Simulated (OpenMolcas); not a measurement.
Single-point calculation, with input and output: RuCl$_{6}$ (charge −3) (part 1 of 2)

System: RuCl$_{6}$, charge −3, multiplicity 2.
Method: CASPT2/ANO-RCC-VDZ, DKH2 (OpenMolcas 26.06).

The geometry comes from this level: GFN2-xTB.

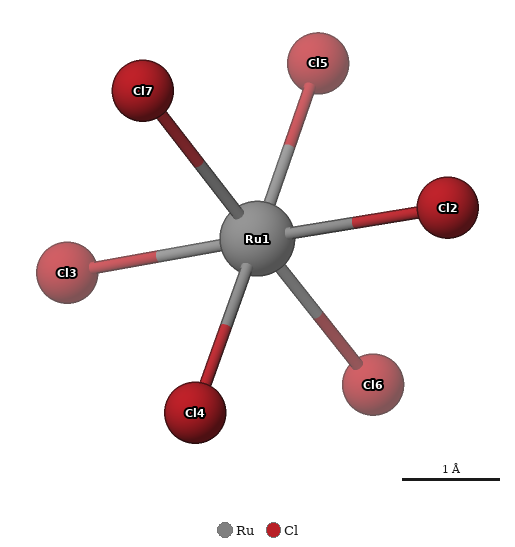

Figure 1. The input geometry (ball-and-stick view, seen at a tilt; atoms are numbered from 1 in the order of the input). Sticks mark near contacts.

**Input file**
```
* Cl6Ru CASPT2

&GATEWAY
  COORD
  7
  angstrom
  Ru       0.000100      -0.000320      -0.000390
  Cl      -0.005730      -0.001720       2.386280
  Cl       0.030950       0.021910      -2.386950
  Cl       2.386110       0.004330       0.013820
  Cl      -2.386550      -0.023640      -0.019580
  Cl      -0.026950       2.386600       0.016650
  Cl       0.002070      -2.387160      -0.009820
  BASIS
  ANO-RCC-VDZ
  GROUP
  NoSym
  RICD

&SEWARD

&RASSCF
  FILEORB
  $CurrDir/step2.RasOrb
  SPIN
  2
  NACTEL
  5 0 0
  INACTIVE
  72
  RAS2
  5
  ORBLISTING
  Nothing
  ORBAPPEAR
  Compact

&CASPT2
  IPEA
  0
  IMAGINARY
  0.1
```

Hardware: 1 thread of Arm Neoverse V2, 24 GiB of memory available, shared host.

Run as:
```bash
export MOLCAS_MEM=1860
pymolcas step9.input > step9.log
```

**Output**
```
--- Start Module: gateway ---

                                              &GATEWAY

                       available to each process: 1.9 GB of memory, 1 thread

++    Symmetry information:
      ---------------------

                    Character Table for C1

                             E
                    a        1  x, y, xy, Rz, z, xz, Ry, yz, Rx, I
--

++    Basis set information:
      ----------------------

      Basis set label: RU.ANO-RCC...6S5P3D.

      Electronic valence basis set:
      ------------------
      Associated Effective Charge  44.000000 au
      Associated Actual Charge     44.000000 au
      Nuclear Model: Point charge

      Shell  nPrim  nBasis  Cartesian Spherical Contaminant
         s      21       6        X
         p      18       5        X
         d      13       3                 X

      Basis set label: CL.ANO-RCC...4S3P.

      Electronic valence basis set:
      ------------------
      Associated Effective Charge  17.000000 au
      Associated Actual Charge     17.000000 au
      Nuclear Model: Point charge

      Shell  nPrim  nBasis  Cartesian Spherical Contaminant
         s      17       4        X
         p      12       3        X
--

++    Molecular structure info:
      -------------------------

                    ************************************************
                    **** Cartesian Coordinates / bohr, angstrom ****
                    ************************************************

     Center  Label                x              y              z                     x              y              z
        1      RU1              0.000189      -0.000605      -0.000737              0.000100      -0.000320      -0.000390
        2      CL2             -0.010828      -0.003250       4.509416             -0.005730      -0.001720       2.386280
        3      CL3              0.058487       0.041404      -4.510682              0.030950       0.021910      -2.386950
        4      CL4              4.509094       0.008183       0.026116              2.386110       0.004330       0.013820
        5      CL5             -4.509926      -0.044673      -0.037001             -2.386550      -0.023640      -0.019580
        6      CL6             -0.050928       4.510020       0.031464             -0.026950       2.386600       0.016650
        7      CL7              0.003912      -4.511079      -0.018557              0.002070      -2.387160      -0.009820

                    ***************************************
                    *    InterNuclear Distances / bohr    *
                    ***************************************

               1 RU1           2 CL2           3 CL3           4 CL4           5 CL5           6 CL6
    1 RU1      0.000000
    2 CL2      4.510167        0.000000
    3 CL3      4.510517        9.020474        0.000000
    4 CL4      4.508994        6.366302        6.355434        0.000000
    5 CL5      4.510476        6.396366        6.394656        9.019396        0.000000
    6 CL6      4.511030        6.357930        6.372723        6.407837        6.374369        0.000000
    7 CL7      4.510511        6.389309        6.395878        6.381410        6.350106        9.021404

               7 CL7
    7 CL7      0.000000

                    *******************************************
                    *    InterNuclear Distances / angstrom    *
                    *******************************************

               1 RU1           2 CL2           3 CL3           4 CL4           5 CL5           6 CL6
    1 RU1      0.000000
    2 CL2      2.386678        0.000000
    3 CL3      2.386863        4.773429        0.000000
    4 CL4      2.386057        3.368902        3.363151        0.000000
    5 CL5      2.386841        3.384811        3.383906        4.772859        0.000000
    6 CL6      2.387134        3.364472        3.372300        3.390881        3.373171        0.000000
    7 CL7      2.386859        3.381077        3.384553        3.376897        3.360331        4.773922

               7 CL7
    7 CL7      0.000000
--

            Nuclear Potential Energy           1634.87835993 au

--- Stop Module: gateway /rc=_RC_ALL_IS_WELL_ ---
--- Module gateway spent 3 seconds ---

--- Start Module: seward ---

                                              &SEWARD

                       available to each process: 1.9 GB of memory, 1 thread

               SEWARD will generate:
                  Multipole Moment integrals up to order  2
                  Kinetic Energy integrals
                  Nuclear Attraction integrals (point charge)
                  One-Electron Hamiltonian integrals
                  Velocity integrals
                  Relativistic Douglas-Kroll-Hess integrals:
                    - Parametrization         : EXP
                    - DKH order of Hamiltonian: 2
                    - DKH order of Properties : 0
                         - multipole moment operators
                         - electric potential operators
                         - contact operators
                  Orbital angular momentum around (  0.0000  -0.0001  -0.0002 )
                  Velocity quadrupole around (  0.0000  -0.0001  -0.0002 )
                  Atomic mean-field integrals
                  RI decomposed two-electron repulsion integrals stored Cholesky style
                   - acCD auxiliary basis
                   - CD Threshold:   1.00E-04

                   Integrals are discarded if absolute value <: 1.00E-14
                   Integral cutoff threshold is set to       <: 1.00E-16

            Nuclear Potential Energy           1634.87835993 au

      Basis set specifications :
      Symmetry species         a
      Basis functions          114

--- Stop Module: seward /rc=_RC_ALL_IS_WELL_ ---
--- Module seward spent 3 seconds ---

--- Start Module: rasscf ---

                                              &RASSCF

                       available to each process: 1.9 GB of memory, 1 thread

      Header of the ONEINT file:
      --------------------------

      OrdInt status: non-squared

      Cartesian coordinates in angstrom:
      -----------------------------------------------------
      No.  Label        X            Y            Z
      -----------------------------------------------------
       1   RU1        0.00010000  -0.00032000  -0.00039000
       2   CL2       -0.00573000  -0.00172000   2.38628000
       3   CL3        0.03095000   0.02191000  -2.38695000
       4   CL4        2.38611000   0.00433000   0.01382000
       5   CL5       -2.38655000  -0.02364000  -0.01958000
       6   CL6       -0.02695000   2.38660000   0.01665000
       7   CL7        0.00207000  -2.38716000  -0.00982000
      -----------------------------------------------------
      Nuclear repulsion energy = 1634.87835993

++    Wave function specifications:
      -----------------------------

      Number of closed shell electrons         144
      Number of electrons in active shells       5
      Max number of holes in RAS1 space          0
      Max nr of electrons in RAS3 space          0
      Number of inactive orbitals               72
      Number of active orbitals                  5
      Number of secondary orbitals              37
      Spin quantum number                      0.5
      State symmetry                             1
--

++    Orbital specifications:
      -----------------------

      Symmetry species                           1
                                                 a
      Frozen orbitals                            0
      Inactive orbitals                         72
      Active orbitals                            5
      RAS1 orbitals                              0
      RAS2 orbitals                              5
      RAS3 orbitals                              0
      Secondary orbitals                        37
      Deleted orbitals                           0
      Number of basis functions                114
--

++    CI expansion specifications:
      ----------------------------

      Number of CSFs                            75
      Number of determinants                   100
      Number of root(s) required                 1
      Root chosen for geometry opt.              1
      CI root used                               1

      highest root included in the CI            1
      max. size of the explicit Hamiltonian     75
--

++    Optimization specifications:
      ----------------------------

      RASSCF algorithm: LK RI/DF
      Maximum number of macro iterations       200
      Maximum number of SX iterations          100
      Threshold for RASSCF energy            1.000E-08
      Threshold for max MO rotation          1.000E-01
      Threshold for max BLB element          1.000E-04
      Level shift parameter                  5.000E-01
      Make Quasi-Newton update
--

      The MO-coefficients are taken from the file:
      step2.RasOrb
      Title: RASSCF average (pseudo-natural) orbitals

      Total molecular charge   -3.00

      ************************************************************************************************************************
      *                                            Wave function control section                                             *
      ************************************************************************************************************************

                                         RASSCF iterations: Energy and convergence statistics
                                         ----------------------------------------------------

          iter iter root      energy       change     param      element    value   shift minimum  type update hh:mm:ss
 Nr of preliminary CI iterations:   1
      Total energies have been shifted. Add                -7000.00 au
        1   1    8    1  -292.93078197    0.00E+00   6.79E-02   45  76 1 -3.17E-02*  0.36   0.00    SX    NO    0:00:00
        2   1    6    1  -292.93207974   -1.30E-03*  5.48E-02   74 105 1 -8.46E-03*  0.37   0.00    SX    NO    0:00:00
        3   1    6    1  -292.93239646   -3.17E-04* -4.24E-02   57  76 1  6.72E-03*  0.36   0.00    SX    NO    0:00:00
        4   1    6    1  -292.93253637   -1.40E-04* -3.31E-02   56  77 1 -3.35E-03*  0.37   0.00    SX    NO    0:00:00
        5   1    6    1  -292.93260623   -6.99E-05* -8.00E-02   57  76 1  2.57E-03*  0.37   2.36    QN   YES    0:00:00
        6   1    5    1  -292.93268634   -8.01E-05* -2.34E-02   74 105 1  5.70E-04*  0.37   1.22    QN   YES    0:00:00
        7   1    5    1  -292.93269221   -5.87E-06* -1.22E-02   57  76 1 -5.55E-04*  0.36   1.44    QN   YES    0:00:00
        8   1    5    1  -292.93269394   -1.73E-06* -5.38E-03   57  76 1 -4.48E-04*  0.36   1.52    QN   YES    0:00:00
        9   1    5    1  -292.93269460   -6.57E-07* -7.88E-04   57  76 1 -1.89E-04*  0.36   1.37    QN   YES    0:00:00
       10   1    4    1  -292.93269474   -1.49E-07* -2.84E-04   56  77 1  6.99E-05   0.37   1.26    QN   YES    0:00:00
       11   1    4    1  -292.93269477   -2.50E-08*  1.24E-04   55  76 1  2.43E-05   0.37   1.28    QN   YES    0:00:00
       12   1    4    1  -292.93269478   -6.00E-09   1.54E-04   55  76 1  8.79E-06   0.37   1.19    QN   YES    0:00:00
      Convergence after 12 iterations
       13   1    4    1  -292.93269478   -2.31E-09   1.54E-04   74 105 1  9.16E-06   0.37   1.19    QN   YES    0:00:00

      ************************************************************************************************************************
                                                      Wave function printout:
                       occupation of active orbitals, and spin coupling of open shells (u,d: Spin up or down)
      ************************************************************************************************************************

      Note: transformation to natural orbitals
      has been made, which may change the order of the CSFs.

      printout of CI-coefficients larger than  0.05 for root  1
      energy=   -7292.932695
      conf/sym  11111     Coeff  Weight
             2  2u200   0.97847 0.95740
            19  u2u0d   0.16394 0.02687
            25  2u002  -0.06317 0.00399
            53  0u202   0.06313 0.00399

      Natural orbitals and occupation numbers for root  1
      sym 1:   1.957327   1.029865   1.957313   0.011305   0.044189

      ************************************************************************************************************************
      *                                                    Final results                                                     *
      ************************************************************************************************************************

++    Final optimization conditions:
      ------------------------------

      Average CI energy                           -7292.93269478
      RASSCF energy for state  1                  -7292.93269478
      Super-CI energy                                -0.00000000
      RASSCF energy change                           -0.00000000
      Max change in MO coefficients               1.217E-04
      Max non-diagonal density matrix element     1.535E-04
      Maximum BLB matrix element                  9.164E-06
      (orbital pair  74, 105 in symmetry   1)
      Norm of electronic gradient            2.327E-05
--

      Final state energy(ies):
      ------------------------

::    RASSCF root number  1 Total energy:  -7292.93269478
      Von Neumann Entropy (Root   1) =  0.71772

      Mulliken population analysis for root number:  1
      -----------------------------------------------

++    Molecular charges:
      ------------------

      Mulliken charges per centre
      ---------------------------

                RU1     CL2     CL3     CL4     CL5     CL6     CL7
      Total   43.3000 17.6055 17.6058 17.6383 17.6388 17.6059 17.6057

      N-E      0.7000 -0.6055 -0.6058 -0.6383 -0.6388 -0.6059 -0.6057
```

The OpenMolcas run behind this (7 atoms in its input) took 20 s of wall time on one thread of Arm Neoverse V2. The machine was shared with other jobs, which can slow a run.
